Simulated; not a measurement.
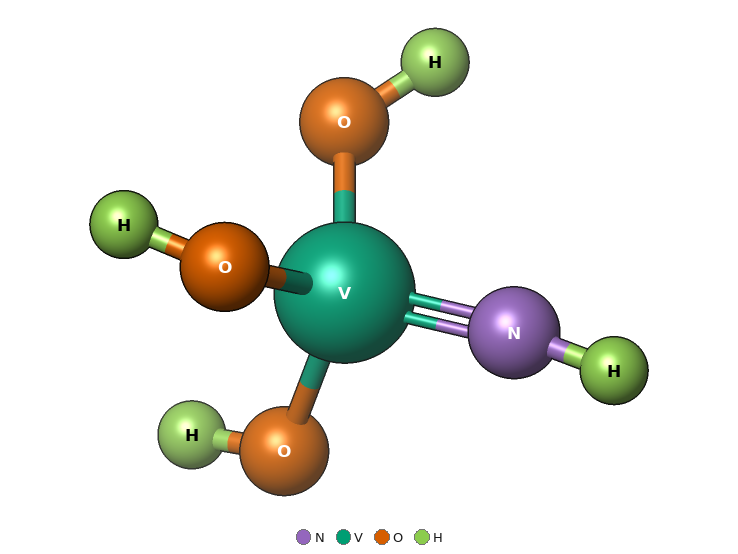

Rendered structure (ball-and-stick style). Double and triple bonds are drawn as two and three sticks.

Charge 0, singlet. The computed structure is the end point of a PBE0-D4/def2-TZVP optimisation.

Description:

Formula H₄NO₃V. As SMILES it reads `[NH]=[V]([OH])([OH])[OH]`. This geometry has Cs symmetry. Coordination: 1 N linear; 1 V tetrahedral; 3 O bent.

More results for the same structure follow; atom numbers are the same in all pictures, views and colours differ.

### Shape

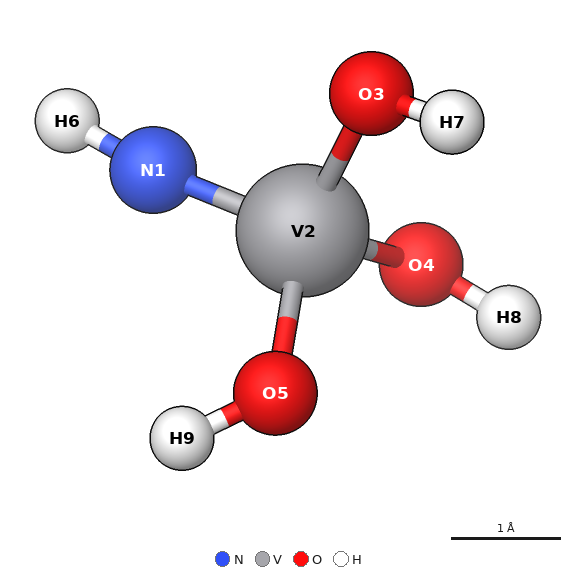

What are the angles V2–N1–H6, N1–V2–O3, N1–V2–O5, O3–V2–O4, O3–V2–O5, V2–O3–H7, V2–O5–H9?

```csv
angle,degrees
V2–N1–H6,172.2
N1–V2–O3,107.0
N1–V2–O5,111.6
O3–V2–O4,112.3
O3–V2–O5,109.5
V2–O3–H7,115.7
V2–O5–H9,123.3
```

### Electronic properties

Properties computed with RKS r2SCAN-D4/def2-TZVPP.

Computed properties:

- dipole moment: 1.61 D
- HOMO energy (Kohn–Sham orbital): −6.93 eV
- LUMO energy (Kohn–Sham orbital): −2.79 eV
- HOMO–LUMO gap: 4.13 eV
- dispersion correction: −4.1 kJ/mol

### Vibrations

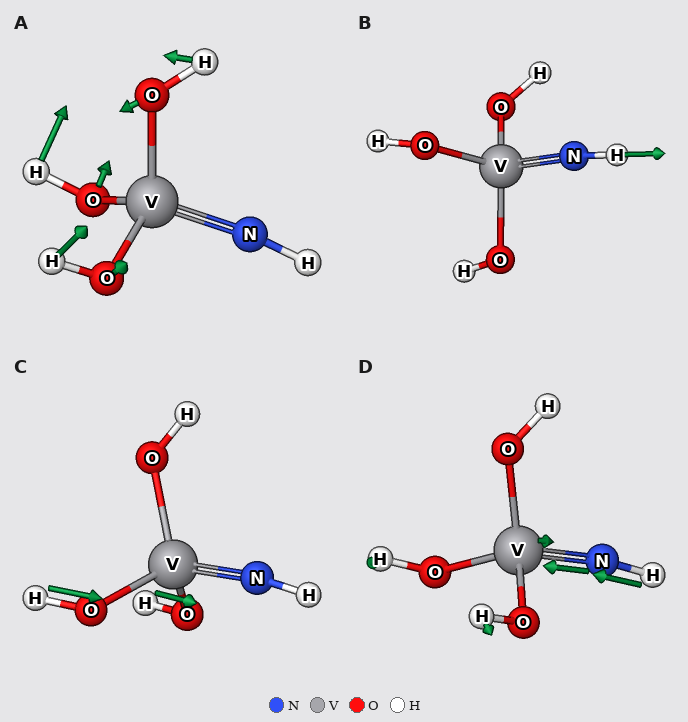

4 normal modes of one molecule or complex, as arrows. Harmonic vibrations computed with RKS PBE0-D4/def2-TZVP at a stationary point of the same level.

> Match the panels to the wavenumbers 215 cm⁻¹, 1110 cm⁻¹, 3635 cm⁻¹, 3851 cm⁻¹.

A: 215 cm⁻¹
B: 3635 cm⁻¹, N–H stretching
C: 3851 cm⁻¹, in-phase stretching of 2 O–H bonds
D: 1110 cm⁻¹, V–N stretching

### Charges

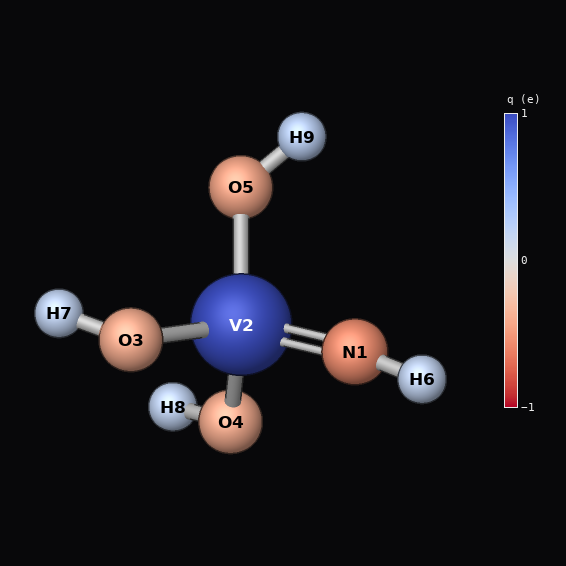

Atoms are coloured by their Mulliken charges. Method: RKS PBE-D4/def2-TZVPP.

> Which atom carries the highest charge (most positive or least negative)?

V2 (0.99 e).

> And the lowest?

N1 (−0.55 e).

Give the Mulliken charges atom by atom.

```
atom  value (e)
  N1      −0.55
  V2       0.99
  O3      −0.39
  O4      −0.39
  O5      −0.42
  H6       0.18
  H7       0.18
  H8       0.18
  H9       0.22
```

Mulliken values depend strongly on the basis set and can even reverse the polarity of a bond.

Wall time of the runs with 9 atoms in the input: PBE-D4/def2-TZVPP single point, 1.6 s; r2SCAN-D4/def2-TZVPP single point, 2.2 s; PBE0-D4/def2-TZVP relaxation, 17 s; PBE0-D4/def2-TZVP vibrational analysis, 61 s. They ran on 4 threads of AMD EPYC 9R45. Launch command: `dft run in.yaml --threads 4 --pin off --events-out ev --progress --plain --max-ram 10444MiB`. Each time covers all that its run computed. The hosts were shared, so the times are rough. The program was a development build.
